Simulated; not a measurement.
H2S···C2H2N (doublet)

```xyz
8

H     1.1931   -0.2766    0.3554
C    -0.7233    1.0436   -0.1022
C    -1.3420    0.1318   -0.9390
N    -1.8586   -0.6504   -1.6412
S     2.1801   -0.9457    1.0023
H    -0.9336    1.0310    0.9670
H    -0.0475    1.7910   -0.5232
H     1.5315   -2.1246    0.8811
```

Computed with UKS PBE0-D4/def2-SVPD.

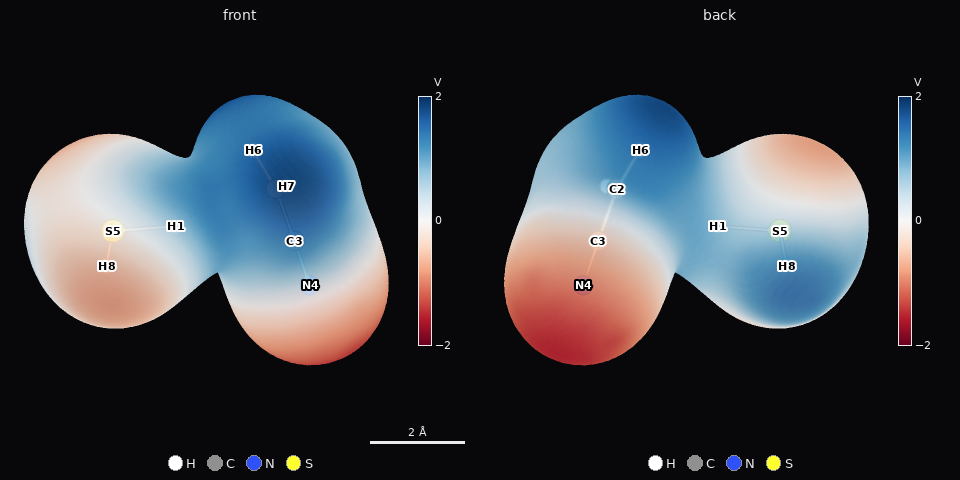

Figure 1. The electrostatic potential painted on the density surface at 0.002 e/bohr³, seen from the front and from behind; red is negative and blue positive.

Describe the electrostatic potential map.

The most negative region (about −1.5 V, or −35 kcal/mol for a unit charge) lies over N4, the most positive (about +1.9 V, or +44 kcal/mol for a unit charge) over H7. N4 is a likely acceptor of a hydrogen bond.

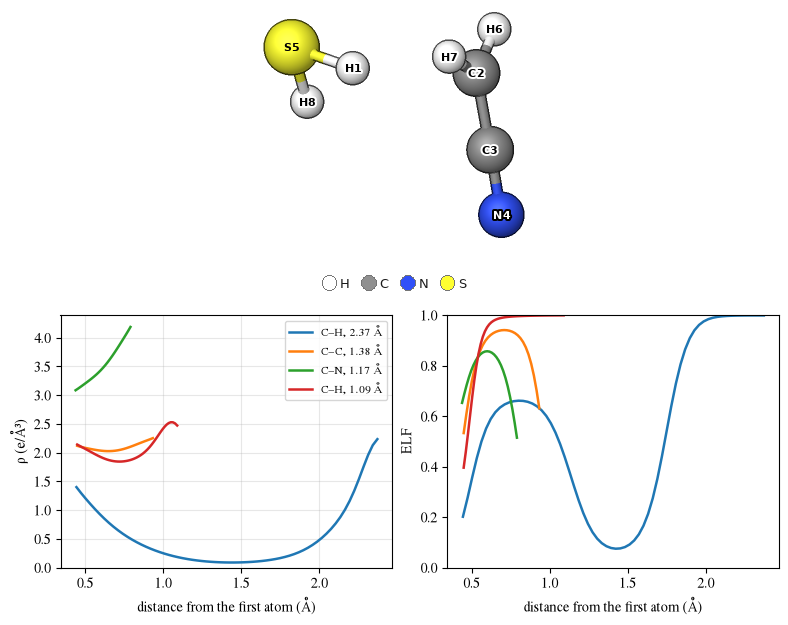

Figure 2. Total electron density and ELF along straight lines between neighbouring atoms. The curves leave out the atomic cores. The structure is drawn too.

What can be read from the curves?

C2···H1 (2.37 Å): the density falls to about 0.09 e/Å³ on the way; the ELF dips to about 0.05 between them.
C–C (1.38 Å): ρ is about 2 e/Å³ halfway; the ELF peaks at about 0.95 between the atoms: a covalent bond.
C–N (1.17 Å): the density is about 3.4 e/Å³ at the midpoint; the ELF peaks at about 0.85 between the atoms: a multiple bond.
C–H (1.09 Å): ρ is about 2 e/Å³ halfway; the ELF climbs to about 1 towards the hydrogen, as it does in any bond to H (a covalent bond by its length).

The PBE0-D4/def2-SVPD relaxation behind this (8 atoms in its input) took 34 s on 4 threads of Arm Neoverse N1, with a peak memory of 0.29 GiB. Launch command: `dft run input.yaml --threads 4 --pin off --max-ram 5120MiB --backend cpu --events-out ev --progress --plain --runs-dir out`. The host was shared, and the program was a development build.
